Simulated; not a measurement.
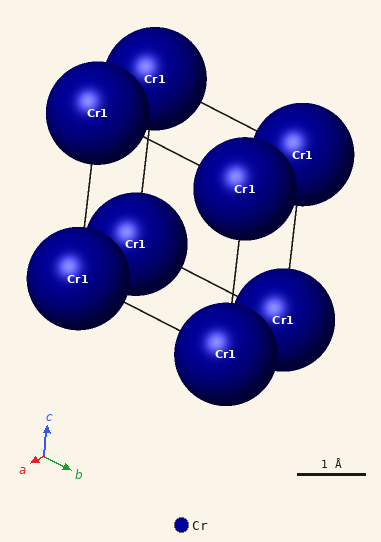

Fig. 1: The starting structure (spheres-only view of the cell of the calculation, seen slightly off an axis; atoms are numbered from 1 in the order of the input).

Geometry relaxation of Cr (part 1 of 2)

- system: Cr (Im-3m, 1 atom in the cell)
- method: DFT, PBE, PAW with the program's default frozen-core files, scalar-relativistic, spin-polarised

The structure was built on a prototype by a generator; it need not be a known phase. It belongs to a series of runs on one base structure; here: bulk cell relaxed. Figures and captions count atoms from 1; the log counts them from 0 in places.

Log:
```
Engine: dft, aarch64-unknown-linux-gnu
Pseudopotentials: kind: paw
Pseudopotential: Cr, paw, valence charge 14, recommended cutoff 420 eV (normal), Cr.paw
Functional definition: PBE
  parameter kappa = 0.804
  parameter beta = 0.06672455060314922
  exchange = pbe_x(kappa = kappa, mu = beta*pi^2/3)
  correlation = pbe_c(beta = beta)
Crystal: 1 atoms, lattice volume = 11.762 Å³
Basis set: ecut = 420 eV, 225 PW (Γ), exchange–correlation on 36×36×36 points (8 copies of the dense FFT grid, shifted against one another)
Bands: 12, of which v1, the nominal top of the filled ones, is band 7 counted from 1 (6 counted from 0)
Symmetry: 48 space group operations
Space group: Im-3m (ITA 229), of the structure as read, at distance tolerance 2.3e-5 Å
Magnetic group: BNS 229.140 (UNI 1642), of the structure as read, at distance tolerance 2.3e-5 Å
k-points: 286 of 9261
Non-local potential: Cr, projectors of the file, l = 0: 3, l = 1: 2, l = 2: 3, l = 3: 1
PAW form: soft (Blöchl's): semilocal exchange-correlation on the pseudo side does not see the compensation charge
PAW one-centre angular grid: Cr, 590 points (default); XC on 64 Gauss nodes
Initial density: superposition of atomic densities (chi_scale 0.1, normalization cell)
Starting moments: Σ|m| = 2 μB on 1 of 1 site
Initial wavefunctions: pseudopotential atomic-orbital guess
Functional: x = pbe(κ = 0.804, μ = 0.2195149727645171), c = pbe(β = 0.06672455060314922)
SCF iter   1: F=—  HF=-3378.903796 eV  |F-HF|=—  |Δ(HF+E_count)|=         —  Δρ=1.89e-1 (↑1.89e-1 ↓6.87e-2)  dr2=5.15e0  dr2_m=7.50e-1  M=0.882 μB ∫|m|=0.882 μB  β_m=0.30  ethr=3.10e-3  ⟨swp⟩=4.0  Hψ=32898  notcnv=0
Mixer restart at iter 1: flushing history
preconditioner: auto → none  [metal: Δε(μ)=0.018 eV  Ē_g=10.221 eV  σ=0.080 eV  W_gap=0.06  n_scr=0 (ndim 8)  ℏωp=26.5 eV  f_vac=0.000  D(μ)=1.23/eV (n_scr^D=12)]
SCF iter   2: F=—  HF=-3377.183617 eV  |F-HF|=—  |Δ(HF+E_count)|=    1.72e0  Δρ=6.89e-2 (↑6.89e-2 ↓4.47e-2)  dr2=2.48e-1  dr2_m=2.89e-1  M=0.911 μB ∫|m|=0.911 μB  β_m=0.35  ethr=3.10e-3  ⟨swp⟩=2.0  Hψ=18087  notcnv=0  defer=222
SCF iter   3: F=—  HF=-3378.092282 eV  |F-HF|=—  |Δ(HF+E_count)|=         —  Δρ=1.21e-1 (↑1.21e-1 ↓1.10e-1)  dr2=6.28e-2  dr2_m=1.41e0  M=0.040 μB ∫|m|=0.046 μB  β_m=1.00  ethr=1.77e-3  ⟨swp⟩=2.1  Hψ=11033  notcnv=0  defer=199
Mixer restart at iter 3: flushing history
SCF iter   4: F=—  HF=-3377.761490 eV  |F-HF|=—  |Δ(HF+E_count)|=   3.31e-1  Δρ=1.50e-2 (↑1.45e-2 ↓1.50e-2)  dr2=7.79e-2  dr2_m=2.87e-4  M=0.013 μB ∫|m|=0.014 μB  β_m=0.35  ethr=3.57e-4  ⟨swp⟩=2.4  Hψ=12571  notcnv=0  defer=197
SCF iter   5: F=—  HF=-3377.740099 eV  |F-HF|=—  |Δ(HF+E_count)|=   2.14e-2  Δρ=2.16e-3 (↑2.16e-3 ↓1.30e-3)  dr2=2.03e-4  dr2_m=1.81e-4  M=0.008 μB ∫|m|=0.009 μB  β_m=0.35  ethr=3.57e-4  ⟨swp⟩=2.8  Hψ=14738  notcnv=0  defer=74
SCF iter   6: F=—  HF=-3377.740173 eV  |F-HF|=—  |Δ(HF+E_count)|=   7.43e-5  Δρ=1.34e-3 (↑1.34e-3 ↓1.17e-3)  dr2=2.27e-4  dr2_m=1.05e-4  M=0.006 μB ∫|m|=0.007 μB  β_m=0.66  ethr=1.45e-6  ⟨swp⟩=2.3  Hψ=11840  notcnv=0  defer=73
SCF iter   7: F=—  HF=-3377.740466 eV  |F-HF|=—  |Δ(HF+E_count)|=   2.92e-4  Δρ=3.54e-4 (↑3.54e-4 ↓2.91e-4)  dr2=4.82e-6  dr2_m=9.36e-6  M=0.002 μB ∫|m|=0.002 μB  β_m=0.83  ethr=1.45e-6  ⟨swp⟩=1.8  Hψ=8233  notcnv=0  defer=73
SCF iter   8: F=—  HF=-3377.740484 eV  |F-HF|=—  |Δ(HF+E_count)|=   1.86e-5  Δρ=5.10e-5 (↑5.10e-5 ↓4.53e-5)  dr2=2.61e-7  dr2_m=1.78e-7  M=0.000 μB ∫|m|=0.000 μB  β_m=0.91  ethr=3.44e-8  ⟨swp⟩=2.3  Hψ=10927  notcnv=0  defer=73
SCF iter   9: F=—  HF=-3377.740485 eV  |F-HF|=—  |Δ(HF+E_count)|=   5.33e-7  Δρ=5.57e-6 (↑5.57e-6 ↓4.16e-6)  dr2=2.72e-9  dr2_m=1.93e-9  M=0.000 μB ∫|m|=0.000 μB  β_m=0.96  ethr=1.86e-9  ⟨swp⟩=2.7  Hψ=10954  notcnv=0  defer=73
SCF iter  10: F=—  HF=-3377.740485 eV  |F-HF|=—  |Δ(HF+E_count)|=   5.30e-9  Δρ=2.69e-7 (↑2.64e-7 ↓2.69e-7)  dr2=1.85e-12  dr2_m=7.10e-12  M=0.000 μB ∫|m|=0.000 μB  β_m=0.96  ethr=1.95e-11  ⟨swp⟩=2.2  Hψ=10652  notcnv=0  defer=73
SCF iter  11: F=-3377.740485 eV  HF=-3377.740485 eV  |F-HF|=2.27e-12  |Δ(HF+E_count)|=  9.09e-12  Δρ=7.67e-8 (↑7.67e-8 ↓5.87e-8)  dr2=1.74e-12  dr2_m=1.84e-14  M=0.000 μB ∫|m|=0.000 μB  ethr=1.00e-12  ⟨swp⟩=1.0  Hψ=16016  notcnv=0
WARN: the starting moments were not kept: the SCF closed with an absolute magnetisation of 1.5e-7 μB, where they sum to 2 μB in size (1 site). That is at most 0.1 of that sum. Measured as dr2_m measures the in/out step, that magnetisation stands 1.3e-14 eV from none, at or under the dr2_threshold of 1.0e-7 eV: it is no larger than a step whose dr2_m would equal this threshold. The system may hold no moment; this SCF shows only that its start led to no more than that. To try another start: raise the starting moments (crystal.atoms[].spin, magnetization.per_species, magnetization.initial_magnetization, or on a non-collinear deck that types none of these the spinor_matrix: blocks that start its atoms; where the total moment is fixed, keep their sum and leave initial_magnetization as it is; typed ones take the place of any that the run laid by itself, positive ones on a crystal's lanthanoids without a Hubbard term where scf.initial_density.shell_occupations: [] is typed) or, if the notice of its spin-set hold's release reads "site moments contracting" or "site moments show no strong build", lengthen the hold (scf.mixing.spin_hold: { on: { confirm: 4 } }). Each may lead to a state that holds a moment. A second SCF, from the converged charge density, with the starting moments and any scf.initial_density.shell_occupations laid on it anew, would have followed, and was not run: the deck does not ask for one (magnetization.retry_lost_moments is false, the default). To let it run, set magnetization.retry_lost_moments: true and run the deck again, where that key's refused combinations let it; where memory then withholds it, that run's warning says so.
SCF 1 converged in 11 iterations: F = -3377.740485 eV  dr2 = 1.74e-12
  greatest PAW one-centre occupation: 1.000 electrons in one spin orbital (limit 2), on the Cr atom at site 0 (counted from 0), in its partial waves of l = 0
relax step   1: F+E_penalty+E_count = -3377.74048483 eV  Δ(F+E_penalty+E_count) = +0.000e0 eV  max|allowed force component| = 0.000e0 eV/Å  Δτ_max = 0.0000 Å  P = -4.370 GPa  Ω = 11.762 Å³  (11 SCF iters, dr2 threshold 1.00e-7 eV, accepted)
Crystal: 1 atoms, lattice volume = 11.589 Å³
Initial density: handed on by an earlier stage of this run
Starting moments: Σ|m| = 2 μB on 1 of 1 site; this step starts from the density that it was given
Initial wavefunctions: those handed on with the density
iter 1 solved again at ethr=1.55e-5 eV; its pass at ethr=3.10e-3 eV (dr2=2.17e-3 eV) is discarded
SCF iter   1: F=—  HF=-3377.743069 eV  |F-HF|=—  |Δ(HF+E_count)|=         —  Δρ=3.51e-3 (↑3.51e-3 ↓1.87e-3)  dr2=2.24e-3  dr2_m=2.53e-4  M=0.006 μB ∫|m|=0.006 μB  β_m=0.65  ethr=1.55e-5  ⟨swp⟩=1.0  Hψ=40167  notcnv=0
preconditioner: auto → none  [metal: Δε(μ)=0.004 eV  Ē_g=9.552 eV  σ=0.080 eV  W_gap=0.01  n_scr=0 (ndim 8)  ℏωp=26.7 eV  f_vac=0.000  D(μ)=0.71/eV (n_scr^D=12)]
SCF iter   2: F=—  HF=-3377.742800 eV  |F-HF|=—  |Δ(HF+E_count)|=   2.69e-4  Δρ=2.76e-3 (↑1.91e-3 ↓2.76e-3)  dr2=1.45e-3  dr2_m=6.87e-5  M=0.003 μB ∫|m|=0.003 μB  β_m=0.34  ethr=1.55e-5  ⟨swp⟩=2.1  Hψ=13145  notcnv=0
SCF iter   3: F=—  HF=-3377.742532 eV  |F-HF|=—  |Δ(HF+E_count)|=   2.68e-4  Δρ=9.70e-4 (↑8.79e-4 ↓9.70e-4)  dr2=2.54e-5  dr2_m=7.27e-5  M=0.003 μB ∫|m|=0.003 μB  β_m=0.67  ethr=1.03e-5  ⟨swp⟩=2.6  Hψ=10305  notcnv=0
SCF iter   4: F=—  HF=-3377.743219 eV  |F-HF|=—  |Δ(HF+E_count)|=   6.87e-4  Δρ=4.27e-4 (↑1.79e-4 ↓4.27e-4)  dr2=3.18e-5  dr2_m=2.82e-6  M=0.000 μB ∫|m|=0.000 μB  β_m=0.84  ethr=1.81e-7  ⟨swp⟩=2.0  Hψ=10715  notcnv=0
SCF iter   5: F=—  HF=-3377.743337 eV  |F-HF|=—  |Δ(HF+E_count)|=   1.18e-4  Δρ=9.39e-5 (↑9.39e-5 ↓9.17e-5)  dr2=3.33e-6  dr2_m=4.53e-10  M=0.000 μB ∫|m|=0.000 μB  β_m=0.92  ethr=1.81e-7  ⟨swp⟩=2.2  Hψ=10357  notcnv=0
SCF iter   6: F=—  HF=-3377.743347 eV  |F-HF|=—  |Δ(HF+E_count)|=   9.50e-6  Δρ=5.54e-5 (↑4.91e-5 ↓5.54e-5)  dr2=1.03e-6  dr2_m=1.90e-9  M=0.000 μB ∫|m|=0.000 μB  β_m=0.96  ethr=2.38e-8  ⟨swp⟩=2.5  Hψ=9778  notcnv=0
SCF iter   7: F=—  HF=-3377.743349 eV  |F-HF|=—  |Δ(HF+E_count)|=   2.20e-6  Δρ=6.31e-6 (↑5.28e-6 ↓6.31e-6)  dr2=1.29e-8  dr2_m=4.90e-11  M=-0.000 μB ∫|m|=0.000 μB  β_m=0.98  ethr=7.37e-9  ⟨swp⟩=2.0  Hψ=10851  notcnv=0
SCF iter   8: F=-3377.743349 eV  HF=-3377.743349 eV  |F-HF|=1.06e-10  |Δ(HF+E_count)|=   2.25e-8  Δρ=7.07e-7 (↑5.27e-7 ↓7.07e-7)  dr2=1.39e-10  dr2_m=1.56e-12  M=-0.000 μB ∫|m|=0.000 μB  ethr=9.18e-11  ⟨swp⟩=1.5  Hψ=20081  notcnv=0
the starting moments were not kept: the SCF closed with an absolute magnetisation of 9.4e-7 μB, where they sum to 2 μB in size (1 site). That is at most 0.1 of that sum. Measured as dr2_m measures the in/out step, that magnetisation stands 7.3e-13 eV from none, at or under the dr2_threshold of 1.0e-7 eV: it is no larger than a step whose dr2_m would equal this threshold.
SCF 2 converged in 8 iterations: F = -3377.743349 eV  dr2 = 1.39e-10
relax step   2: F+E_penalty+E_count = -3377.74334896 eV  Δ(F+E_penalty+E_count) = -2.864e-3 eV  max|allowed force component| = 0.000e0 eV/Å  Δτ_max = 0.0000 Å  P = -0.703 GPa  Ω = 11.589 Å³  energy of the carried Pulay correction = +9.661e-5 eV  (8 SCF iters, dr2 threshold 1.00e-7 eV, accepted)
Crystal: 1 atoms, lattice volume = 11.556 Å³
iter 1 solved again at ethr=5.59e-7 eV; its pass at ethr=3.10e-3 eV (dr2=7.83e-5 eV) is discarded
```

The run behind this needed 11 s of wall time on 2 threads of Arm Neoverse V2, with a peak memory of 0.35 GiB. Command: `dft run input.yaml --threads 2 --pin off --max-ram 4096MiB --backend cpu --events-out ev --progress --plain --runs-dir out`. The host was shared, and the program was a development build.
